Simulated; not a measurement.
# Σ5 (310) boundary in bcc W with B (interstitial): structure and resistance

Wanted: what the Σ5 (310) boundary in bcc W with B (interstitial) costs an interconnect.

Main program and level: unnamed code; plane-wave DFT, PBE, PAW files; relaxation of a bicrystal slab with its lowest layers held; PAW set soft_1, in the first sound run; inputs show where later runs differ.

## (1) Set-up

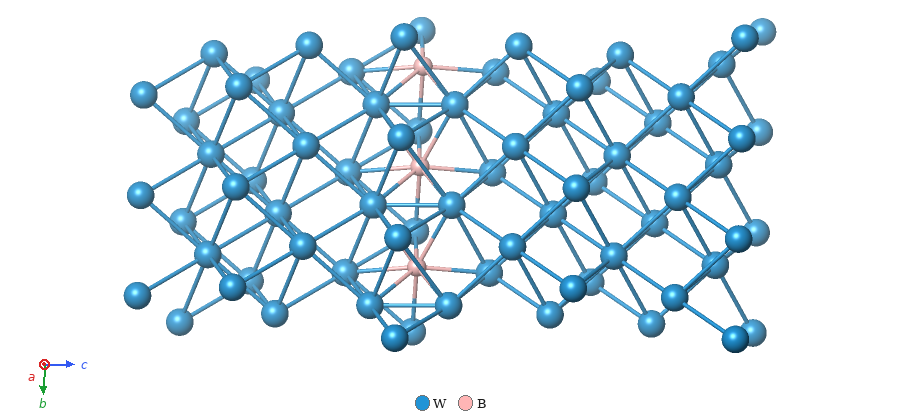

The starting structure, seen from the side, with the c axis across the page (tungsten blue, boron pink). 1×3×1 cells are drawn. Some periodic images of atoms are drawn too.

The cell holds 20 atoms: 19 W and 1 B. Cell: a = 5.248 Å, b = 3.165 Å, c = 29.414 Å, α = 90.0°, β = 90.0°, γ = 72.5°. It derives from W. built on the (3 1 0) plane; 1 overlapping atoms removed and the grains opened by 0.4 Å. Vacuum lies along c.

## (2) Relaxing the bicrystal

The boundary is built by mirroring the lower grain in the boundary plane and removing any atoms that overlap; then the B is put in at the boundary. A thin bicrystal slab is relaxed first, with the lowest layers held and the upper grain free to shift and open.

Contents of input.yaml:

```yaml
crystal:
  lattice:
    - [5.2482270683, 0.0, 0.0]
    - [0.9542231033, 3.0175184024, 0.0]
    - [0.0, 0.0, 29.4143574102]
  atoms:
    - { symbol: W, position: [0.8, 0.6000000001, 0.1699850155] }
    - { symbol: W, position: [0.2, 0.9, 0.2040091358] }
    - { symbol: W, position: [0.6, 0.2, 0.238033256] }
    - { symbol: W, position: [0.0, 0.5, 0.2720573763] }
    - { symbol: W, position: [0.4, 0.8, 0.3060814965] }
    - { symbol: W, position: [0.8, 0.1, 0.3401056168] }
    - { symbol: W, position: [0.2, 0.4, 0.3741297371] }
    - { symbol: W, position: [0.6, 0.7, 0.4081538573] }
    - { symbol: W, position: [0.0, 0.0, 0.4421779776] }
    - { symbol: B, position: [0.3333333333, 0.3333333333, 0.4506772283] }
    - { symbol: W, position: [0.6, 0.7, 0.4898008991] }
    - { symbol: W, position: [0.2, 0.4, 0.5238250193] }
    - { symbol: W, position: [0.8, 0.1, 0.5578491396] }
    - { symbol: W, position: [0.4, 0.8, 0.5918732599] }
    - { symbol: W, position: [0.0, 0.5, 0.6258973801] }
    - { symbol: W, position: [0.6, 0.2, 0.6599215004] }
    - { symbol: W, position: [0.2, 0.9, 0.6939456206] }
    - { symbol: W, position: [0.8, 0.6000000001, 0.7279697409] }
    - { symbol: W, position: [0.4, 0.3000000001, 0.7619938612] }
    - { symbol: W, position: [0.0, 1.0e-10, 0.7960179814] }
kpoints:
  mp_grid: { grid: [8, 8, 1] }
hamiltonian:
  xc: pbe
  pseudopotentials: { kind: paw, paw: { folder: soft_1 } }
scf:
  occupations: { method: fermi_dirac, width: 0.1 }
relax:
  f_tol: 0.03
  max_steps: 80
  constraints: [{ sites: [0, 1, 2] }]
```

Run with:

```sh
dft run input.yaml --threads 4 --pin off --max-ram 15360MiB --backend cpu --events-out ev --progress --plain --runs-dir out
```

Numbers of over 12 decimals in the logs are rounded to 6 here.

Output:

```text
Engine: dft, aarch64-unknown-linux-gnu
Pseudopotentials: kind: paw
Pseudopotential: W, paw, valence charge 14, recommended cutoff 420 eV (normal), soft_1/W.paw
Pseudopotential: B, paw, valence charge 3, recommended cutoff 420 eV (normal), soft_1/B.paw
Functional definition: PBE
  parameter kappa = 0.804
  parameter beta = 0.066725
  exchange = pbe_x(kappa = kappa, mu = beta*pi^2/3)
  correlation = pbe_c(beta = beta)
Crystal: 20 atoms, lattice volume = 465.824 Å³
Basis set: ecut = 420 eV, 9131 PW (Γ), exchange–correlation on 72×48×400 points (8 copies of the dense FFT grid, shifted against one another)
Bands: 162, of which v1, the nominal top of the filled ones, is band 135 counted from 1 (134 counted from 0)
Symmetry: 2 space group operations
Space group: Cm (ITA 8), of the structure as read, at distance tolerance 7.8e-5 Å
k-points: 21 of 64 (time reversal used)
Non-local potential: W, projectors of the file, l = 0: 3, l = 1: 2, l = 2: 2, l = 3: 1
Non-local potential: B, projectors of the file, l = 0: 2, l = 1: 2, l = 2: 1
PAW form: soft (Blöchl's): semilocal exchange-correlation on the pseudo side does not see the compensation charge
PAW one-centre angular grid: W, 590 points (default); XC on 64 Gauss nodes
PAW one-centre angular grid: B, 110 points (default); XC on 64 Gauss nodes
Initial density: superposition of atomic densities (neutral atoms: chi_scale 0, normalization atom)
Initial wavefunctions: pseudopotential atomic-orbital guess
Functional: x = pbe(κ = 0.804, μ = 0.219515), c = pbe(β = 0.066725)
SCF iter   1: F=—  HF=-197490.010265 eV  |F-HF|=—  |Δ(HF+E_count)|=         —  Δρ=6.20e-2  dr2=2.32e2  ethr=3.10e-3  ⟨swp⟩=8.8  Hψ=15747  notcnv=0
preconditioner: auto → LDOS  [metal: Δε(μ)=0.027 eV  Ē_g=5.369 eV  σ=0.100 eV  W_gap=0.07  n_scr=116 (ndim 8)  ℏωp=18.6 eV  f_vac=0.278  D(μ)=12.30/eV (n_scr^D=82)  β→1.0]
SCF iter   2: F=—  HF=-197487.484130 eV  |F-HF|=—  |Δ(HF+E_count)|=    2.53e0  Δρ=5.50e-2  dr2=2.46e2  ethr=3.10e-3  ⟨swp⟩=8.5  Hψ=12296  notcnv=0  defer=8
SCF iter   3: F=—  HF=-197480.362527 eV  |F-HF|=—  |Δ(HF+E_count)|=    7.12e0  Δρ=1.12e-2  dr2=3.74e0  ethr=3.10e-3  ⟨swp⟩=5.5  Hψ=8675  notcnv=0  defer=21
SCF iter   4: F=—  HF=-197480.115354 eV  |F-HF|=—  |Δ(HF+E_count)|=   2.47e-1  Δρ=3.29e-3  dr2=1.79e-1  ethr=1.39e-3  ⟨swp⟩=4.0  Hψ=5535  notcnv=0  defer=9
SCF iter   5: F=—  HF=-197480.096743 eV  |F-HF|=—  |Δ(HF+E_count)|=   1.86e-2  Δρ=1.26e-3  dr2=4.02e-2  ethr=6.67e-5  ⟨swp⟩=3.0  Hψ=4933  notcnv=0  defer=7
SCF iter   6: F=—  HF=-197480.095747 eV  |F-HF|=—  |Δ(HF+E_count)|=   9.96e-4  Δρ=5.65e-4  dr2=7.75e-3  ethr=1.49e-5  ⟨swp⟩=2.3  Hψ=4827  notcnv=0  defer=7
SCF iter   7: F=—  HF=-197480.095139 eV  |F-HF|=—  |Δ(HF+E_count)|=   6.08e-4  Δρ=1.60e-4  dr2=3.68e-4  ethr=2.88e-6  ⟨swp⟩=2.5  Hψ=4939  notcnv=0  defer=7
SCF iter   8: F=—  HF=-197480.095143 eV  |F-HF|=—  |Δ(HF+E_count)|=   3.82e-6  Δρ=6.60e-5  dr2=1.35e-4  ethr=1.37e-7  ⟨swp⟩=3.1  Hψ=6138  notcnv=0  defer=2
SCF iter   9: F=-197480.095140 eV  HF=-197480.095144 eV  |F-HF|=4.15e-6  |Δ(HF+E_count)|=   1.56e-6  Δρ=2.11e-5  dr2=8.94e-6  ethr=8.36e-9  ⟨swp⟩=3.6  Hψ=12674  notcnv=0
SCF 1 converged in 9 iterations: F = -197480.095140 eV  dr2 = 8.94e-6
  greatest PAW one-centre occupation: 0.999 electrons in one spin orbital (limit 2), on the W atom at site 2 (counted from 0), in its partial waves of l = 0
relax step   1: F+E_penalty+E_count = -197480.09513991 eV  Δ(F+E_penalty+E_count) = +0.000e0 eV  max|allowed force component| = 3.283e0 eV/Å  Δτ_max = 0.0000 Å  (9 SCF iters, dr2 threshold 2.25e-5 eV, accepted)
Initial density: handed on by an earlier stage of this run
Initial wavefunctions: those handed on with the density
iter 1 solved again at ethr=1.47e-3 eV; its pass at ethr=3.10e-3 eV (dr2=3.95e0 eV) is discarded
SCF iter   1: F=—  HF=-197481.060730 eV  |F-HF|=—  |Δ(HF+E_count)|=         —  Δρ=1.36e-2  dr2=3.97e0  ethr=1.47e-3  ⟨swp⟩=1.3  Hψ=12743  notcnv=0
preconditioner: auto → LDOS  [metal: Δε(μ)=0.008 eV  Ē_g=4.924 eV  σ=0.100 eV  W_gap=0.02  n_scr=116 (ndim 8)  ℏωp=18.6 eV  f_vac=0.287  D(μ)=12.31/eV (n_scr^D=82)  β→1.0]
SCF iter   2: F=—  HF=-197480.923467 eV  |F-HF|=—  |Δ(HF+E_count)|=   1.37e-1  Δρ=5.73e-3  dr2=5.22e-1  ethr=1.47e-3  ⟨swp⟩=3.9  Hψ=6408  notcnv=0  defer=5
SCF iter   3: F=—  HF=-197480.843702 eV  |F-HF|=—  |Δ(HF+E_count)|=   7.98e-2  Δρ=2.11e-3  dr2=7.18e-2  ethr=1.94e-4  ⟨swp⟩=3.2  Hψ=6954  notcnv=0  defer=6
SCF iter   4: F=—  HF=-197480.829110 eV  |F-HF|=—  |Δ(HF+E_count)|=   1.46e-2  Δρ=4.15e-4  dr2=3.25e-3  ethr=2.67e-5  ⟨swp⟩=2.5  Hψ=5653  notcnv=0  defer=5
SCF iter   5: F=—  HF=-197480.829206 eV  |F-HF|=—  |Δ(HF+E_count)|=   9.56e-5  Δρ=1.30e-4  dr2=3.48e-4  ethr=1.21e-6  ⟨swp⟩=2.1  Hψ=5118  notcnv=0  defer=5
SCF iter   6: F=-197480.829248 eV  HF=-197480.829265 eV  |F-HF|=1.70e-5  |Δ(HF+E_count)|=   5.93e-5  Δρ=5.49e-5  dr2=3.89e-5  ethr=3.72e-8  ⟨swp⟩=3.2  Hψ=12430  notcnv=0
SCF 2 converged in 6 iterations: F = -197480.829248 eV  dr2 = 3.89e-5
relax step   2: F+E_penalty+E_count = -197480.82924808 eV  Δ(F+E_penalty+E_count) = -7.341e-1 eV  max|allowed force component| = 1.240e0 eV/Å  Δτ_max = 0.1948 Å  (6 SCF iters, dr2 threshold 1.00e-4 eV, accepted)
iter 1 solved again at ethr=2.63e-3 eV; its pass at ethr=3.10e-3 eV (dr2=7.08e0 eV) is discarded
SCF iter   1: F=—  HF=-197481.228272 eV  |F-HF|=—  |Δ(HF+E_count)|=         —  Δρ=1.65e-2  dr2=6.95e0  ethr=2.63e-3  ⟨swp⟩=1.0  Hψ=12829  notcnv=0  defer=2
preconditioner: auto → LDOS  [metal: Δε(μ)=0.028 eV  Ē_g=4.869 eV  σ=0.100 eV  W_gap=0.07  n_scr=116 (ndim 8)  ℏωp=18.6 eV  f_vac=0.280  D(μ)=12.53/eV (n_scr^D=82)  β→1.0]
SCF iter   2: F=—  HF=-197481.108117 eV  |F-HF|=—  |Δ(HF+E_count)|=   1.20e-1  Δρ=5.70e-3  dr2=5.78e-1  ethr=2.58e-3  ⟨swp⟩=2.6  Hψ=4924  notcnv=0  defer=4
SCF iter   3: F=—  HF=-197481.060007 eV  |F-HF|=—  |Δ(HF+E_count)|=   4.81e-2  Δρ=3.49e-3  dr2=2.07e-1  ethr=2.15e-4  ⟨swp⟩=3.7  Hψ=8112  notcnv=0  defer=7
SCF iter   4: F=—  HF=-197481.027304 eV  |F-HF|=—  |Δ(HF+E_count)|=   3.27e-2  Δρ=1.31e-3  dr2=2.23e-2  ethr=7.69e-5  ⟨swp⟩=2.0  Hψ=5046  notcnv=0  defer=6
SCF iter   5: F=—  HF=-197481.023288 eV  |F-HF|=—  |Δ(HF+E_count)|=   4.02e-3  Δρ=3.03e-4  dr2=1.23e-3  ethr=8.29e-6  ⟨swp⟩=2.0  Hψ=4891  notcnv=0  defer=6
SCF iter   6: F=—  HF=-197481.023048 eV  |F-HF|=—  |Δ(HF+E_count)|=   2.40e-4  Δρ=9.04e-5  dr2=1.22e-4  ethr=4.56e-7  ⟨swp⟩=2.3  Hψ=5499  notcnv=0  defer=6
SCF iter   7: F=-197481.023032 eV  HF=-197481.023037 eV  |F-HF|=4.57e-6  |Δ(HF+E_count)|=   1.10e-5  Δρ=2.35e-5  dr2=8.00e-6  ethr=3.57e-8  ⟨swp⟩=2.7  Hψ=13045  notcnv=0
SCF 3 converged in 7 iterations: F = -197481.023032 eV  dr2 = 8.00e-6
relax step   3: F+E_penalty+E_count = -197481.02303249 eV  Δ(F+E_penalty+E_count) = -1.938e-1 eV  max|allowed force component| = 3.952e-1 eV/Å  Δτ_max = 0.1916 Å  (7 SCF iters, dr2 threshold 9.61e-5 eV, accepted)
[...]
relax step   4: F+E_penalty+E_count = -197481.04362101 eV  Δ(F+E_penalty+E_count) = -2.059e-2 eV  max|allowed force component| = 1.775e-1 eV/Å  Δτ_max = 0.0472 Å  (5 SCF iters, dr2 threshold 1.59e-5 eV, accepted)
[...]
relax step   5: F+E_penalty+E_count = -197481.04776696 eV  Δ(F+E_penalty+E_count) = -4.146e-3 eV  max|allowed force component| = 6.641e-2 eV/Å  Δτ_max = 0.0275 Å  (5 SCF iters, dr2 threshold 3.20e-6 eV, accepted)
SCF iter   1: F=—  HF=-197481.048766 eV  |F-HF|=—  |Δ(HF+E_count)|=         —  Δρ=5.82e-4  dr2=2.60e-3  ethr=1.66e-5  ⟨swp⟩=2.0  Hψ=5443  notcnv=0  defer=2
preconditioner: auto → LDOS  [metal: Δε(μ)=0.011 eV  Ē_g=4.867 eV  σ=0.100 eV  W_gap=0.03  n_scr=116 (ndim 8)  ℏωp=18.6 eV  f_vac=0.280  D(μ)=12.44/eV (n_scr^D=82)  β→1.0]
SCF iter   2: F=—  HF=-197481.048634 eV  |F-HF|=—  |Δ(HF+E_count)|=   1.32e-4  Δρ=2.04e-4  dr2=6.24e-4  ethr=9.65e-7  ⟨swp⟩=2.0  Hψ=5190  notcnv=0  defer=2
SCF iter   3: F=—  HF=-197481.048549 eV  |F-HF|=—  |Δ(HF+E_count)|=   8.48e-5  Δρ=7.34e-5  dr2=6.67e-5  ethr=2.32e-7  ⟨swp⟩=3.2  Hψ=6892  notcnv=0  defer=2
SCF iter   4: F=—  HF=-197481.048352 eV  |F-HF|=—  |Δ(HF+E_count)|=   1.97e-4  Δρ=1.45e-5  dr2=1.93e-6  ethr=2.48e-8  ⟨swp⟩=2.3  Hψ=5342  notcnv=0  defer=2
SCF iter   5: F=—  HF=-197481.048352 eV  |F-HF|=—  |Δ(HF+E_count)|=   7.58e-8  Δρ=4.69e-6  dr2=1.95e-7  ethr=7.16e-10  ⟨swp⟩=2.6  Hψ=6399  notcnv=0  defer=2
SCF iter   6: F=-197481.048352 eV  HF=-197481.048352 eV  |F-HF|=2.63e-8  |Δ(HF+E_count)|=   9.19e-8  Δρ=2.19e-6  dr2=6.07e-8  ethr=3.72e-11  ⟨swp⟩=5.6  Hψ=11557  notcnv=0
SCF 6 converged in 6 iterations: F = -197481.048352 eV  dr2 = 6.07e-8
relax step   6: F+E_penalty+E_count = -197481.04835243 eV  Δ(F+E_penalty+E_count) = -5.855e-4 eV  max|allowed force component| = 2.227e-2 eV/Å  Δτ_max = 0.0091 Å  (6 SCF iters, accepted)
SCF converged after 6 iterations
Free energy (F): -197481.048352 eV
Harris-Foulkes:  -197481.048352 eV  (|F-HF|=2.63e-8)
Internal energy: -197480.635666 eV  (E = F + TS)
E sigma→0 (E₀):  -197480.842009 eV
Entropy (-TS):   -0.412687 eV (-20.634 meV/atom)
Fermi energy:    13.300032 eV
--- Per-component energies (eV) ---
  E_band       = -3972.157478
  E_kinetic    = 8038.776869
  E_local      = -229629.263643  (includes V_loc(G=0)·N_el)
  E_nonlocal   = -472.149186
  E_hartree    = 112797.624510
  E_xc         = -5106.030443
  E_vxc        = -4416.663172  (∫ρ·V_xc dr)
  E_paw        = -163056.028225  (= ΣΔE_a)
  E_vpaw       = -3088.058457  (= ΣTr[D̂ρ^β])
  E_aug_tail   = 0.002837  (compensation charges beyond the density's cutoff)
  E_ewald      = 79946.431616
  E_smearing   = -0.412687  (= −TS)
  E_closure    = 0.000000  (closes the sum)
  Σ components = -197481.048352   (vs F -197481.048352, Δ=0.00e0)
--- Forces (eV/Å), atoms counted from 1 ---
  atom   1  W      0.36345990    -0.11493611     1.89539591
  atom   2  W     -0.50681094     0.16026769    -0.79279269
  atom   3  W      0.14076177    -0.04451278    -1.10470936
  atom   4  W     -0.00137743     0.00043558     0.00150548
  atom   5  W     -0.00171132     0.00054117    -0.00157817
  atom   6  W      0.00573098    -0.00181230    -0.00136560
  atom   7  W      0.00195466    -0.00061812    -0.00218733
  atom   8  W      0.00357362    -0.00113008     0.00051631
  atom   9  W      0.00020765    -0.00006566     0.00972722
  atom  10  B      0.00092399    -0.00029219    -0.00064019
  atom  11  W     -0.00269841     0.00085331    -0.00130701
  atom  12  W     -0.00399208     0.00126241    -0.00195542
  atom  13  W      0.00287069    -0.00090779    -0.00663543
  atom  14  W     -0.00697821     0.00220670     0.01127617
  atom  15  W      0.00065546    -0.00020727    -0.00136207
  atom  16  W      0.00026171    -0.00008276    -0.01193440
  atom  17  W     -0.00200226     0.00063317     0.01078345
  atom  18  W     -0.00595318     0.00188256     0.00764115
  atom  19  W      0.00204354    -0.00064622     0.01178820
  atom  20  W      0.00910969    -0.00288074    -0.02226859
  max |Σ_I F_I| component: 1.02e-4 eV/Å
--- Relaxed structure (6 steps of the walk, 6 accepted, 0 SCFs on fresh bases) ---
  F+E_penalty+E_count = -197481.04835243 eV   max|allowed force component| = 2.227e-2 eV/Å
  atoms:
    - { symbol: W, position: [0.800000, 0.600000, 0.169985] }
    - { symbol: W, position: [0.200000, 0.900000, 0.204009] }
    - { symbol: W, position: [0.600000, 0.2, 0.238033256] }
    - { symbol: W, position: [0.00311177, 0.498444, 0.271585] }
    - { symbol: W, position: [0.403542, 0.798229, 0.306398] }
    - { symbol: W, position: [0.804380, 0.097810, 0.340239] }
    - { symbol: W, position: [0.195336, 0.402332, 0.375449] }
    - { symbol: W, position: [0.600887, 0.699557, 0.407065] }
    - { symbol: W, position: [0.025474, -0.012737, 0.451931] }
    - { symbol: B, position: [0.367172, 0.316414, 0.451746] }
    - { symbol: W, position: [0.601499, 0.699251, 0.496472] }
    - { symbol: W, position: [0.196463, 0.401769, 0.528029] }
    - { symbol: W, position: [0.804343, 0.097828, 0.563387] }
    - { symbol: W, position: [0.402482, 0.798759, 0.597455] }
    - { symbol: W, position: [0.00469878, 0.497651, 0.631531] }
    - { symbol: W, position: [0.606316, 0.196842, 0.666015] }
    - { symbol: W, position: [0.206114, 0.896943, 0.700014] }
    - { symbol: W, position: [0.802244, 0.598878, 0.735297] }
    - { symbol: W, position: [0.396130, 0.301935, 0.769357] }
    - { symbol: W, position: [0.015076, -0.00753815, 0.796970] }
```

It took 3.6 min on 4 threads of Arm Neoverse V2, shared host; peak memory 2.3 GiB.

The steps of the relaxation:

```
step  energy less that of the first step (eV)  largest force component (eV/Å)
   1                                   0.0000                          3.2831
   2                                  -0.7341                          1.2401
   3                                  -0.9279                          0.3952
   4                                  -0.9485                          0.1775
   5                                  -0.9526                          0.0664
   6                                  -0.9532                          0.0223
```

The run keeps the 2 symmetry operations that it works with, so distortions that break them were not tested.

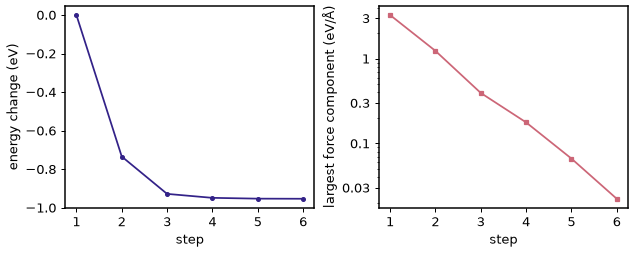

Energy and largest force along the relaxation.

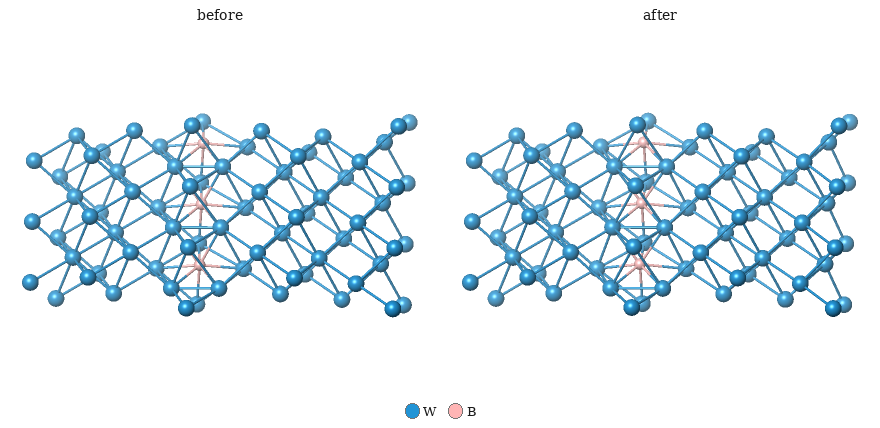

The structure before and after the relaxation, drawn at the same scale.

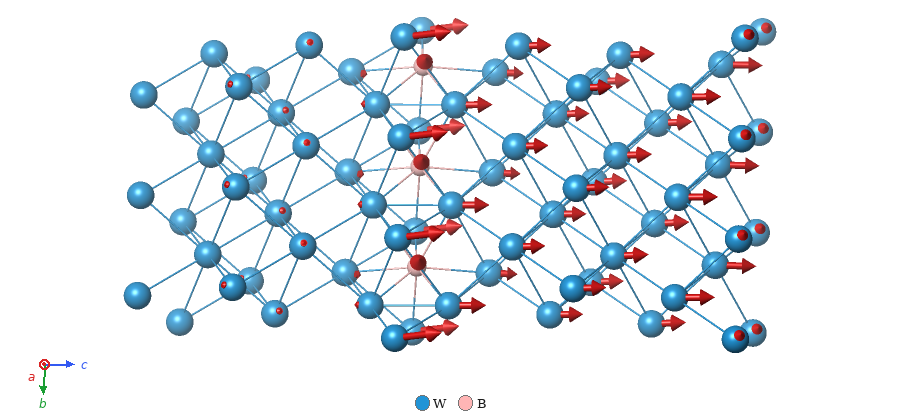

Displacements in the relaxation, exaggerated; the longest in the cell stands for 0.31 Å. 1×3×1 cells are drawn. Some periodic images of atoms are drawn too.

The atoms that moved most (Å):

```
atom      dx      dy     dz  length
  W9   0.122  -0.038  0.287   0.314
 W19  -0.018   0.006  0.217   0.217
 W18   0.011  -0.003  0.216   0.216
 W11   0.007  -0.002  0.196   0.196
 W16   0.030  -0.010  0.179   0.182
 W17   0.029  -0.009  0.178   0.181
 B10   0.161  -0.051  0.031   0.172
 W15   0.022  -0.007  0.166   0.167
```

This step gave:

* free energy: -197481.0484 eV
* energy at zero smearing: -197480.8420 eV
* Fermi energy: 13.30 eV

The largest force component on a free atom ends at 0.022 eV/Å, under the tolerance of 0.03, after 6 steps.

(Continued in part 2 of 2.)

[Logs are printed without paths, hosts, clocks, repeated set-up lines and the standing remarks that a program may print on its own settings, such as how far it seeks lower states.]

[Hosts, paths, dates, database ids (printed as entryN), source tags and the programs' standing remarks are cut or masked in the printed files.]
